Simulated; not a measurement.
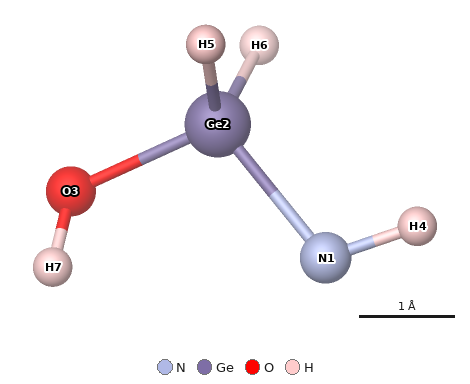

Fig. 1: The structure (ball-and-stick view, seen at a tilt; atoms are numbered from 1 in the order of the input). Sticks mark near contacts. Bond lengths as drawn: Ge–H 1.53 to 1.54 Å, Ge–N 1.86 Å, Ge–O 1.77 Å, H–N 1.03 Å and H–O 0.97 Å.

## GeNH4O: single-point calculation

- system: GeNH4O, multiplicity 2, SMILES [NH][GeH2][OH]
- method: PBE0/def2-TZVP, UKS, dispersion D4

The geometry was optimised with wB97X-V/def2-SVP.

## Input file
```yaml
crystal:
  periodic: [false, false, false]
  atoms:
    - {symbol: "N", position_ang: [-1.179093, -0.623345, -0.707804]}
    - {symbol: Ge, position_ang: [0.095232, 0.356745, 0.224854]}
    - {symbol: O, position_ang: [1.489411, -0.711594, 0.456639]}
    - {symbol: H, position_ang: [-2.084277, -0.127050, -0.716249]}
    - {symbol: H, position_ang: [0.467444, 1.577007, -0.641066]}
    - {symbol: H, position_ang: [-0.354755, 0.759921, 1.634678]}
    - {symbol: H, position_ang: [1.627238, -1.299685, -0.296552]}
basis:
  gaussian: {orbitals: def2-TZVP}
magnetization: {spin_polarized: true, initial_magnetization: 1}
hamiltonian: {xc: pbe0, dispersion: d4}
```

Run as:
```bash
dft run run.yaml --threads 1 --pin off --max-ram 3480MiB --events-out events.jsonl --progress --plain --runs-dir runs
```

## What the program printed
```
Functional definition: PBE0
  name "PBE0"
  parameter a = 0.25
  parameter kappa = 0.804
  parameter beta = 0.06672455060314922
  exchange = (1 - a)*pbe_x(kappa = kappa, mu = beta*pi^2/3) + a*exact_x
  correlation = pbe_c(beta = beta)
883 factors; their error is unknown
mean field evaluation 1: about -60099.4445 eV, gradient 5.1e1 eV
mean field evaluation 2: about -60075.5843 eV, gradient 8.9e1 eV
mean field evaluation 4: about -60109.3301 eV, gradient 2.0e0 eV
mean field evaluation 8: about -60109.3547 eV, gradient 1.7e-1 eV
mean field evaluation 16: about -60109.6292 eV, gradient 4.7e-4 eV
mean field -60109.62920846 eV, -2208.9881296407 hartree, gradient 5.2e-5 eV, S^2 0.754396; 2 other end points of the search recorded, 0 dependent functions left out
reference -60109.62923385 eV, -2208.9881305737 hartree; 26, 25 occupied and 108, 109 virtual orbitals, 883 factors
Total energy: -60109.71461808 eV, -2208.9912683865 hartree
```

## Results in brief

- outcome: converged
- total energy: −2208.991268 hartree
- SCF energy: −2208.988131 hartree
- dispersion energy: −0.003138 hartree
- basis functions: 134
- ⟨S²⟩: 0.754
- SCF solution under orbital rotations: stable
- hardware: 1 thread of Arm Neoverse V2, 24 GiB of memory available, shared host
- wall time: 7.8 s
- peak memory: 0.31 GiB
